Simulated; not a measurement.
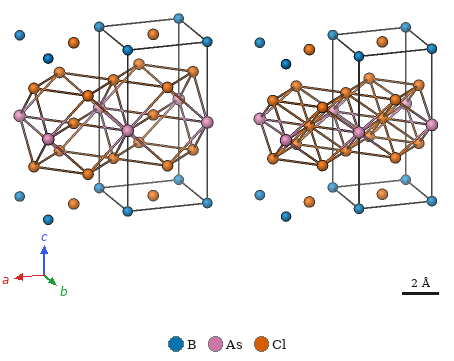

Two geometries of solid BAsCl$_{6}$ (built on the AlSiNi6-123 type type), drawn at one scale. One is the start of a relaxation, the other its converged end. Style: ball-and-stick. Shown: the cell of the calculation, repeated 2 × 1 × 1 with one cell outlined, from a free direction.

All numbers below come from DFT, PBEsol, plane waves, PAW. (plane-wave cutoff 420 eV; k-point mesh 4 × 4 × 2; occupations fermi dirac; smearing width 0.03 eV; no spin polarisation; cell and atoms relaxed; force threshold 0.01 eV/Å; at most 120 steps)

**Which one is relaxed?**

The right one is the relaxed one. Over 8 accepted moves (9 points after the start) the energy falls by 342 meV per atom. The largest force component goes from 0.67 to 0.0018 eV/Å. The pressure goes from −7.77 to 0.02 GPa. The SCF was repeated once at an unchanged geometry on a basis and grid sized afresh for the cell, which shifted the energy by 0.2 meV per atom at most. The largest moves relative to the cell, 0.47 Å, are those of Cl atoms. B and As stay in place. Cell: a = b 4.729 → 4.339 Å (−8.2 %), c 9.440 → 8.921 Å (−5.5 %). Volume −20.4 %. Among the contacts that change: Cl–Cl 3.294 → 2.757 Å, As–Cl 3.294 → 2.757 Å, Cl–Cl 3.344 → 3.068 Å, As–Cl 3.344 → 3.068 Å. The space group stays P4/mmm (No. 123).

Limits of the set-up: without a dispersion correction the spacing of layers or molecules that only dispersion holds together is unreliable.

Time and hardware: the PBEsol relaxation behind this (8 atoms in its input) took 12 s on 4 threads of Arm Neoverse V2, with a peak memory of 0.59 GiB. The command was `dft run input.yaml --threads 4 --pin off --max-ram 4608MiB --backend cpu --events-out ev --progress --plain --runs-dir out`. The host was shared, so the time is rough. The program was a development build.
